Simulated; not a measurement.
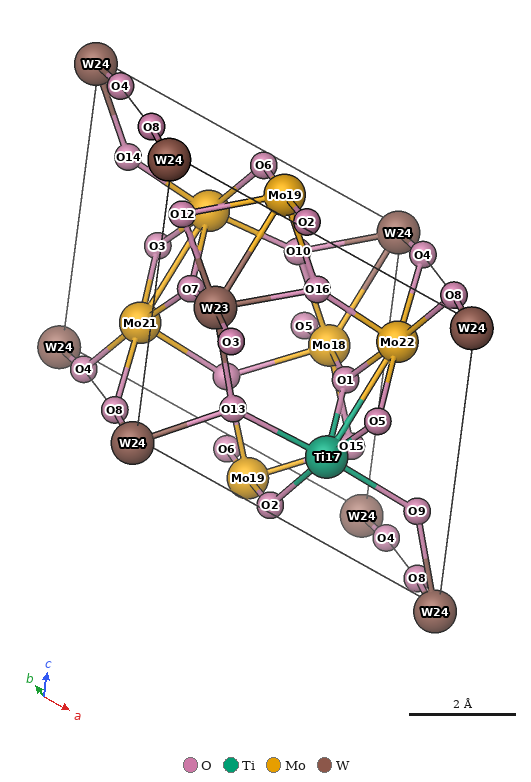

The input geometry (ball-and-stick view of the cell of the calculation, seen slightly off an axis; atoms are numbered from 1 in the order of the input).

# Run report: TiMo$_{5}$W$_{2}$O$_{16}$, geometry relaxation (part 1 of 3)

TiMo$_{5}$W$_{2}$O$_{16}$ (P1, 24 atoms in the cell), computed with DFT r2SCAN, scalar-relativistic, plane waves, PAW, no spin polarisation.

The structure was built on a prototype by a generator; it need not be a known phase. It belongs to a series of runs on one base structure; here: elements placed on the rutile lattice with like neighbours, relaxed further on a centred mesh. Figures and captions count atoms from 1; the log counts them from 0 in places.

### Output
```
Engine: dft, x86_64-unknown-linux-gnu
Pseudopotentials: kind: paw
Pseudopotential: O, paw, valence charge 6, recommended cutoff 500 eV (meta_gga), O.paw
Pseudopotential: Ti, paw, valence charge 12, recommended cutoff 500 eV (meta_gga), Ti.paw
Pseudopotential: Mo, paw, valence charge 14, recommended cutoff 500 eV (meta_gga), Mo.paw
Pseudopotential: W, paw, valence charge 14, recommended cutoff 500 eV (meta_gga), W.paw
Functional definition: r2SCAN
  parameter k0 = 0.174
  parameter k1 = 0.065
  parameter a1 = 4.9479
  exchange = r2scan_x(k0 = k0, k1 = k1, a1 = a1)
  correlation = r2scan_c
Crystal: 24 atoms, lattice volume = 264.256 Å³
Basis set: ecut = 500 eV, 6747 PW (Γ), exchange–correlation on 216×216×216 points (64 copies of the dense FFT grid, shifted against one another)
Bands: 127, of which v1, the nominal top of the filled ones, is band 103 counted from 1 (102 counted from 0)
Symmetry: 1 space group operations
k-points: 36 of 64 (time reversal used)
Non-local potential: O, projectors of the file, l = 0: 2, l = 1: 2, l = 2: 1
Non-local potential: Ti, projectors of the file, l = 0: 3, l = 1: 2, l = 2: 3, l = 3: 1
Non-local potential: Mo, projectors of the file, l = 0: 3, l = 1: 2, l = 2: 2, l = 3: 1
Non-local potential: W, projectors of the file, l = 0: 3, l = 1: 2, l = 2: 2, l = 3: 1
PAW form: soft (Blöchl's): semilocal exchange-correlation on the pseudo side does not see the compensation charge
PAW frozen core: O, regenerated for the run's functional (the file was generated under x = pbe(κ = 0.804, μ = 0.2195149727645171), c = pbe(β = 0.06672455060314922))
PAW frozen core: Ti, regenerated for the run's functional (the file was generated under x = pbe(κ = 0.804, μ = 0.2195149727645171), c = pbe(β = 0.06672455060314922))
PAW frozen core: Mo, regenerated for the run's functional (the file was generated under x = pbe(κ = 0.804, μ = 0.2195149727645171), c = pbe(β = 0.06672455060314922))
PAW frozen core: W, regenerated for the run's functional (the file was generated under x = pbe(κ = 0.804, μ = 0.2195149727645171), c = pbe(β = 0.06672455060314922))
PAW one-centre angular grid: O, 302 points (default); XC on 160 Gauss nodes
PAW one-centre angular grid: Ti, 590 points (default); XC on 160 Gauss nodes
PAW one-centre angular grid: Mo, 590 points (default); XC on 160 Gauss nodes
PAW one-centre angular grid: W, 590 points (default); XC on 160 Gauss nodes
Initial density: superposition of atomic densities (neutral atoms: chi_scale 0, normalization atom), corrected by the library's trained network
Initial wavefunctions: pseudopotential atomic-orbital guess
Functional: x = r2scan, c = r2scan; τ floored in thin density (d = 2e-4 eV/Å³)
SCF iter   1: F=-57244.370549 eV  HF=-57245.381738 eV  |F-HF|=1.01e0  |Δ(HF+E_count)|=         —  Δρ=2.29e-2  dr2=1.80e0  dr2_τ=1.73e0  ethr=1.77e-3  ⟨swp⟩=5.8  Hψ=17369  notcnv=0  defer=44
preconditioner: auto → LDOS  [metal: Δε(μ)=0.030 eV  Ē_g=11.285 eV  σ=0.100 eV  W_gap=0.17  n_scr=72 (ndim 8)  ℏωp=27.2 eV  f_vac=0.048  D(μ)=9.05/eV (n_scr^D=60)  β→1.0]
SCF iter   2: F=-57244.854397 eV  HF=-57245.707197 eV  |F-HF|=8.53e-1  |Δ(HF+E_count)|=   3.25e-1  Δρ=1.78e-2  dr2=9.97e-1  dr2_τ=1.88e-1  ethr=8.75e-4  ⟨swp⟩=2.0  Hψ=8921  notcnv=0  defer=548
SCF iter   3: F=-57245.514834 eV  HF=-57245.565659 eV  |F-HF|=5.08e-2  |Δ(HF+E_count)|=   1.42e-1  Δρ=4.28e-3  dr2=6.39e-2  dr2_τ=6.97e-3  ethr=4.84e-4  ⟨swp⟩=2.2  Hψ=6787  notcnv=0  defer=548
SCF iter   4: F=-57245.555189 eV  HF=-57245.558797 eV  |F-HF|=3.61e-3  |Δ(HF+E_count)|=   6.86e-3  Δρ=1.24e-3  dr2=4.80e-3  dr2_τ=6.35e-4  ethr=3.10e-5  ⟨swp⟩=2.2  Hψ=7242  notcnv=0  defer=547
SCF iter   5: F=-57245.557975 eV  HF=-57245.558349 eV  |F-HF|=3.73e-4  |Δ(HF+E_count)|=   4.48e-4  Δρ=3.95e-4  dr2=5.38e-4  dr2_τ=4.22e-5  ethr=2.33e-6  ⟨swp⟩=2.0  Hψ=6161  notcnv=0  defer=547
SCF iter   6: F=-57245.558322 eV  HF=-57245.558369 eV  |F-HF|=4.67e-5  |Δ(HF+E_count)|=   2.00e-5  Δρ=1.33e-4  dr2=6.35e-5  dr2_τ=6.91e-6  ethr=2.61e-7  ⟨swp⟩=2.4  Hψ=6584  notcnv=0  defer=547
SCF iter   7: F=-57245.558134 eV  HF=-57245.558141 eV  |F-HF|=6.99e-6  |Δ(HF+E_count)|=   2.28e-4  Δρ=4.53e-5  dr2=8.81e-6  dr2_τ=8.52e-7  ethr=3.08e-8  ⟨swp⟩=2.0  Hψ=7030  notcnv=0  defer=547
SCF iter   8: F=-57245.558139 eV  HF=-57245.558141 eV  |F-HF|=1.37e-6  |Δ(HF+E_count)|=   2.45e-7  Δρ=1.87e-5  dr2=1.66e-6  dr2_τ=9.43e-8  ethr=4.27e-9  ⟨swp⟩=2.0  Hψ=5873  notcnv=0  defer=547
SCF iter   9: F=-57245.558140 eV  HF=-57245.558141 eV  |F-HF|=1.90e-7  |Δ(HF+E_count)|=   7.98e-8  Δρ=6.62e-6  dr2=2.22e-7  dr2_τ=1.89e-8  ethr=8.08e-10  ⟨swp⟩=2.0  Hψ=6003  notcnv=0  defer=547
SCF iter  10: F=-57245.558141 eV  HF=-57245.558141 eV  |F-HF|=1.32e-8  |Δ(HF+E_count)|=   1.37e-8  Δρ=2.20e-6  dr2=1.79e-8  dr2_τ=1.59e-9  ethr=4.85e-11  ⟨swp⟩=10.4  Hψ=18713  notcnv=0
SCF 1 converged in 10 iterations: F = -57245.558141 eV  dr2 = 1.79e-8
  greatest PAW one-centre occupation: 1.001 electrons in one spin orbital (limit 2), on the Ti atom at site 16 (counted from 0), in its partial waves of l = 1
relax step   1: F+E_penalty+E_count = -57245.55814063 eV  Δ(F+E_penalty+E_count) = +0.000e0 eV  max|allowed force component| = 2.850e-1 eV/Å  Δτ_max = 0.0000 Å  P = +0.073 GPa  Ω = 264.256 Å³  (10 SCF iters, dr2 threshold 1.00e-7 eV, accepted)
Crystal: 24 atoms, lattice volume = 264.315 Å³
Basis set: ecut = 500 eV, 6753 PW (Γ), exchange–correlation on 216×216×216 points (64 copies of the dense FFT grid, shifted against one another)
Initial density: handed on by an earlier stage of this run
Initial wavefunctions: those handed on with the density
iter 1 solved again at ethr=7.27e-6 eV; its pass at ethr=3.10e-3 eV (dr2=1.50e-2 eV) is discarded
SCF iter   1: F=-57245.558119 eV  HF=-57245.563797 eV  |F-HF|=5.68e-3  |Δ(HF+E_count)|=         —  Δρ=2.06e-3  dr2=1.55e-2  dr2_τ=3.98e-2  ethr=7.27e-6  ⟨swp⟩=2.4  Hψ=19241  notcnv=0
preconditioner: auto → LDOS  [metal: Δε(μ)=0.019 eV  Ē_g=11.033 eV  σ=0.100 eV  W_gap=0.11  n_scr=72 (ndim 8)  ℏωp=27.2 eV  f_vac=0.047  D(μ)=9.24/eV (n_scr^D=60)  β→1.0]
SCF iter   2: F=-57245.567031 eV  HF=-57245.569375 eV  |F-HF|=2.34e-3  |Δ(HF+E_count)|=   5.58e-3  Δρ=9.97e-4  dr2=3.13e-3  dr2_τ=4.69e-4  ethr=7.27e-6  ⟨swp⟩=2.0  Hψ=8118  notcnv=0
SCF iter   3: F=-57245.568279 eV  HF=-57245.568882 eV  |F-HF|=6.04e-4  |Δ(HF+E_count)|=   4.93e-4  Δρ=4.17e-4  dr2=7.40e-4  dr2_τ=6.87e-5  ethr=1.52e-6  ⟨swp⟩=2.0  Hψ=8106  notcnv=0
SCF iter   4: F=-57245.568415 eV  HF=-57245.568589 eV  |F-HF|=1.74e-4  |Δ(HF+E_count)|=   2.93e-4  Δρ=1.96e-4  dr2=2.03e-4  dr2_τ=5.02e-6  ethr=3.59e-7  ⟨swp⟩=2.0  Hψ=6450  notcnv=0
SCF iter   5: F=-57245.568559 eV  HF=-57245.568574 eV  |F-HF|=1.41e-5  |Δ(HF+E_count)|=   1.57e-5  Δρ=6.13e-5  dr2=1.75e-5  dr2_τ=7.01e-7  ethr=9.84e-8  ⟨swp⟩=1.3  Hψ=4583  notcnv=0
SCF iter   6: F=-57245.568571 eV  HF=-57245.568573 eV  |F-HF|=2.16e-6  |Δ(HF+E_count)|=   7.90e-7  Δρ=2.17e-5  dr2=2.52e-6  dr2_τ=1.20e-7  ethr=8.50e-9  ⟨swp⟩=2.0  Hψ=6494  notcnv=0
SCF iter   7: F=-57245.568573 eV  HF=-57245.568573 eV  |F-HF|=1.40e-7  |Δ(HF+E_count)|=   1.30e-7  Δρ=6.93e-6  dr2=1.85e-7  dr2_τ=2.35e-8  ethr=1.17e-9  ⟨swp⟩=9.9  Hψ=19972  notcnv=0
SCF 2 converged in 7 iterations: F = -57245.568573 eV  dr2 = 1.85e-7
relax step   2: F+E_penalty+E_count = -57245.56857251 eV  Δ(F+E_penalty+E_count) = -1.043e-2 eV  max|allowed force component| = 1.041e-1 eV/Å  Δτ_max = 0.0095 Å  P = -0.018 GPa  Ω = 264.315 Å³  energy of the carried Pulay correction = -4.126e-5 eV  (7 SCF iters, dr2 threshold 2.40e-6 eV, accepted)
Crystal: 24 atoms, lattice volume = 264.262 Å³
Basis set: ecut = 500 eV, 6749 PW (Γ), exchange–correlation on 216×216×216 points (64 copies of the dense FFT grid, shifted against one another)
iter 1 solved again at ethr=3.08e-6 eV; its pass at ethr=3.10e-3 eV (dr2=6.34e-3 eV) is discarded
SCF iter   1: F=-57245.568180 eV  HF=-57245.570579 eV  |F-HF|=2.40e-3  |Δ(HF+E_count)|=         —  Δρ=1.29e-3  dr2=6.40e-3  dr2_τ=2.06e-2  ethr=3.08e-6  ⟨swp⟩=2.0  Hψ=16975  notcnv=0
preconditioner: auto → LDOS  [metal: Δε(μ)=0.022 eV  Ē_g=11.033 eV  σ=0.100 eV  W_gap=0.12  n_scr=72 (ndim 8)  ℏωp=27.2 eV  f_vac=0.047  D(μ)=9.25/eV (n_scr^D=60)  β→1.0]
SCF iter   2: F=-57245.571921 eV  HF=-57245.572847 eV  |F-HF|=9.25e-4  |Δ(HF+E_count)|=   2.27e-3  Δρ=5.08e-4  dr2=1.13e-3  dr2_τ=1.68e-4  ethr=3.08e-6  ⟨swp⟩=2.0  Hψ=7498  notcnv=0
SCF iter   3: F=-57245.572458 eV  HF=-57245.572784 eV  |F-HF|=3.26e-4  |Δ(HF+E_count)|=   6.29e-5  Δρ=2.73e-4  dr2=3.81e-4  dr2_τ=3.86e-5  ethr=5.51e-7  ⟨swp⟩=2.0  Hψ=7010  notcnv=0
SCF iter   4: F=-57245.572470 eV  HF=-57245.572514 eV  |F-HF|=4.46e-5  |Δ(HF+E_count)|=   2.69e-4  Δρ=1.07e-4  dr2=5.32e-5  dr2_τ=3.08e-6  ethr=1.85e-7  ⟨swp⟩=1.9  Hψ=5085  notcnv=0
SCF iter   5: F=-57245.572505 eV  HF=-57245.572511 eV  |F-HF|=5.58e-6  |Δ(HF+E_count)|=   3.40e-6  Δρ=3.87e-5  dr2=6.85e-6  dr2_τ=5.07e-7  ethr=2.58e-8  ⟨swp⟩=2.1  Hψ=6089  notcnv=0
SCF iter   6: F=-57245.572510 eV  HF=-57245.572511 eV  |F-HF|=8.21e-7  |Δ(HF+E_count)|=   2.42e-7  Δρ=1.45e-5  dr2=9.61e-7  dr2_τ=8.21e-8  ethr=3.33e-9  ⟨swp⟩=2.3  Hψ=7009  notcnv=0
SCF iter   7: F=-57245.572511 eV  HF=-57245.572511 eV  |F-HF|=6.40e-8  |Δ(HF+E_count)|=   7.59e-8  Δρ=4.38e-6  dr2=8.18e-8  dr2_τ=6.54e-9  ethr=3.29e-10  ⟨swp⟩=9.9  Hψ=19374  notcnv=0
SCF 3 converged in 7 iterations: F = -57245.572511 eV  dr2 = 8.18e-8
relax step   3: F+E_penalty+E_count = -57245.57251054 eV  Δ(F+E_penalty+E_count) = -3.938e-3 eV  max|allowed force component| = 6.943e-2 eV/Å  Δτ_max = 0.0075 Å  P = +0.032 GPa  Ω = 264.262 Å³  energy of the carried Pulay correction = -4.242e-6 eV  (7 SCF iters, dr2 threshold 6.78e-7 eV, accepted)
Crystal: 24 atoms, lattice volume = 264.338 Å³
iter 1 solved again at ethr=5.39e-7 eV; its pass at ethr=3.10e-3 eV (dr2=1.11e-3 eV) is discarded
SCF iter   1: F=-57245.572689 eV  HF=-57245.572628 eV  |F-HF|=6.11e-5  |Δ(HF+E_count)|=         —  Δρ=5.43e-4  dr2=1.11e-3  dr2_τ=6.24e-3  ethr=5.39e-7  ⟨swp⟩=2.1  Hψ=17351  notcnv=0
preconditioner: auto → LDOS  [metal: Δε(μ)=0.022 eV  Ē_g=11.030 eV  σ=0.100 eV  W_gap=0.12  n_scr=72 (ndim 8)  ℏωp=27.2 eV  f_vac=0.047  D(μ)=9.34/eV (n_scr^D=60)  β→1.0]
SCF iter   2: F=-57245.573330 eV  HF=-57245.573488 eV  |F-HF|=1.58e-4  |Δ(HF+E_count)|=   8.60e-4  Δρ=2.29e-4  dr2=1.99e-4  dr2_τ=3.19e-5  ethr=5.38e-7  ⟨swp⟩=2.0  Hψ=8181  notcnv=0
SCF iter   3: F=-57245.573190 eV  HF=-57245.573235 eV  |F-HF|=4.50e-5  |Δ(HF+E_count)|=   2.53e-4  Δρ=1.03e-4  dr2=5.30e-5  dr2_τ=3.99e-6  ethr=9.65e-8  ⟨swp⟩=2.0  Hψ=7749  notcnv=0
SCF iter   4: F=-57245.573220 eV  HF=-57245.573230 eV  |F-HF|=1.01e-5  |Δ(HF+E_count)|=   4.95e-6  Δρ=4.78e-5  dr2=1.19e-5  dr2_τ=3.78e-7  ethr=2.57e-8  ⟨swp⟩=2.5  Hψ=6882  notcnv=0
SCF iter   5: F=-57245.573228 eV  HF=-57245.573229 eV  |F-HF|=1.17e-6  |Δ(HF+E_count)|=   7.57e-7  Δρ=1.77e-5  dr2=1.43e-6  dr2_τ=7.86e-8  ethr=5.79e-9  ⟨swp⟩=1.5  Hψ=4736  notcnv=0
SCF iter   6: F=-57245.573229 eV  HF=-57245.573229 eV  |F-HF|=1.18e-7  |Δ(HF+E_count)|=   8.85e-8  Δρ=6.09e-6  dr2=1.47e-7  dr2_τ=1.49e-8  ethr=1.46e-10  ⟨swp⟩=10.6  Hψ=20616  notcnv=0
SCF 4 converged in 6 iterations: F = -57245.573229 eV  dr2 = 1.47e-7
relax step   4: F+E_penalty+E_count = -57245.57322925 eV  Δ(F+E_penalty+E_count) = -7.187e-4 eV  max|allowed force component| = 4.484e-2 eV/Å  Δτ_max = 0.0045 Å  P = -0.038 GPa  Ω = 264.338 Å³  energy of the carried Pulay correction = -5.718e-5 eV  (6 SCF iters, dr2 threshold 3.01e-7 eV, accepted)
Crystal: 24 atoms, lattice volume = 264.268 Å³
Basis set: ecut = 500 eV, 6745 PW (Γ), exchange–correlation on 216×216×216 points (64 copies of the dense FFT grid, shifted against one another)
iter 1 solved again at ethr=7.37e-8 eV; its pass at ethr=3.10e-3 eV (dr2=1.52e-4 eV) is discarded
SCF iter   1: F=-57245.573533 eV  HF=-57245.573353 eV  |F-HF|=1.80e-4  |Δ(HF+E_count)|=         —  Δρ=2.43e-4  dr2=1.57e-4  dr2_τ=1.47e-3  ethr=7.37e-8  ⟨swp⟩=2.0  Hψ=18952  notcnv=0
preconditioner: auto → LDOS  [metal: Δε(μ)=0.019 eV  Ē_g=11.033 eV  σ=0.100 eV  W_gap=0.11  n_scr=72 (ndim 8)  ℏωp=27.2 eV  f_vac=0.047  D(μ)=9.40/eV (n_scr^D=60)  β→1.0]
SCF iter   2: F=-57245.573621 eV  HF=-57245.573643 eV  |F-HF|=2.18e-5  |Δ(HF+E_count)|=   2.90e-4  Δρ=1.03e-4  dr2=2.91e-5  dr2_τ=5.68e-6  ethr=7.37e-8  ⟨swp⟩=2.0  Hψ=8365  notcnv=0
SCF iter   3: F=-57245.573406 eV  HF=-57245.573410 eV  |F-HF|=3.50e-6  |Δ(HF+E_count)|=   2.33e-4  Δρ=3.78e-5  dr2=4.45e-6  dr2_τ=5.91e-7  ethr=1.41e-8  ⟨swp⟩=2.0  Hψ=7969  notcnv=0
SCF iter   4: F=-57245.573409 eV  HF=-57245.573409 eV  |F-HF|=1.22e-7  |Δ(HF+E_count)|=   8.38e-7  Δρ=8.63e-6  dr2=1.96e-7  dr2_τ=4.21e-8  ethr=2.16e-9  ⟨swp⟩=2.0  Hψ=7821  notcnv=0
SCF iter   5: F=-57245.573409 eV  HF=-57245.573409 eV  |F-HF|=2.99e-8  |Δ(HF+E_count)|=   2.06e-9  Δρ=3.08e-6  dr2=3.86e-8  dr2_τ=3.73e-9  ethr=6.10e-11  ⟨swp⟩=8.8  Hψ=18695  notcnv=0
SCF 5 converged in 5 iterations: F = -57245.573409 eV  dr2 = 3.86e-8
relax step   5: F+E_penalty+E_count = -57245.57340864 eV  Δ(F+E_penalty+E_count) = -1.794e-4 eV  max|allowed force component| = 1.054e-2 eV/Å  Δτ_max = 0.0020 Å  P = +0.050 GPa  Ω = 264.268 Å³  energy of the carried Pulay correction = -8.504e-6 eV  (5 SCF iters, dr2 threshold 1.26e-7 eV, accepted)
Initial wavefunctions: pseudopotential atomic-orbital guess (no wavefunctions were taken with the density)
iter 1 solved again at ethr=8.89e-8 eV; its pass at ethr=3.10e-3 eV (dr2=1.83e-4 eV) is discarded
SCF iter   1: F=-57245.573631 eV  HF=-57245.573626 eV  |F-HF|=4.69e-6  |Δ(HF+E_count)|=         —  Δρ=2.26e-5  dr2=6.90e-8  dr2_τ=2.57e-8  ethr=8.89e-8  ⟨swp⟩=3.9  Hψ=30684  notcnv=0
preconditioner: auto → LDOS  [metal: Δε(μ)=0.021 eV  Ē_g=11.032 eV  σ=0.100 eV  W_gap=0.12  n_scr=72 (ndim 8)  ℏωp=27.2 eV  f_vac=0.047  D(μ)=9.38/eV (n_scr^D=60)  β→1.0]
SCF iter   2: F=-57245.573400 eV  HF=-57245.573400 eV  |F-HF|=1.94e-8  |Δ(HF+E_count)|=   2.27e-4  Δρ=3.06e-6  dr2=2.37e-8  dr2_τ=4.12e-9  ethr=3.35e-11  ⟨swp⟩=3.8  Hψ=11156  notcnv=0
SCF iter   3: F=-57245.573400 eV  HF=-57245.573400 eV  |F-HF|=1.50e-9  |Δ(HF+E_count)|=   6.93e-9  Δρ=1.40e-6  dr2=5.47e-9  dr2_τ=1.30e-9  ethr=4.19e-12  ⟨swp⟩=7.9  Hψ=17821  notcnv=0
SCF 6 converged in 3 iterations: F = -57245.573400 eV  dr2 = 5.47e-9
relax step   6: F+E_penalty+E_count = -57245.57339976 eV  Δ(F+E_penalty+E_count) = +8.881e-6 eV  max|allowed force component| = 1.049e-2 eV/Å  Δτ_max = 0.0000 Å  P = +0.050 GPa  Ω = 264.268 Å³  stress off target by 9.65e-2 GPa  SCF on the basis re-selected at this cell (its energy is not comparable with the rows above)  (3 SCF iters)
```

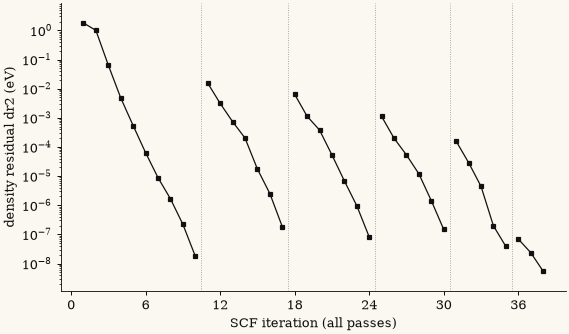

Convergence of the self-consistent field: density residual dr2 against the SCF iteration. The dotted lines part the SCF passes of the relaxation: geometry steps, rejected trials and re-solves on a re-selected basis. The 6 passes take 3 to 10 iterations each, 38 in all.

Timing: the r2SCAN cell relaxation behind this (24 atoms in its input) needed 3.7 min on 4 threads of Intel Xeon 6975P-C (Granite Rapids), with a peak memory of 2.3 GiB. Command: `dft run input.yaml --threads 4 --pin off --max-ram 9216MiB --backend cpu --events-out ev --progress --plain --runs-dir out`. The host was shared with other jobs. The program was a development build.
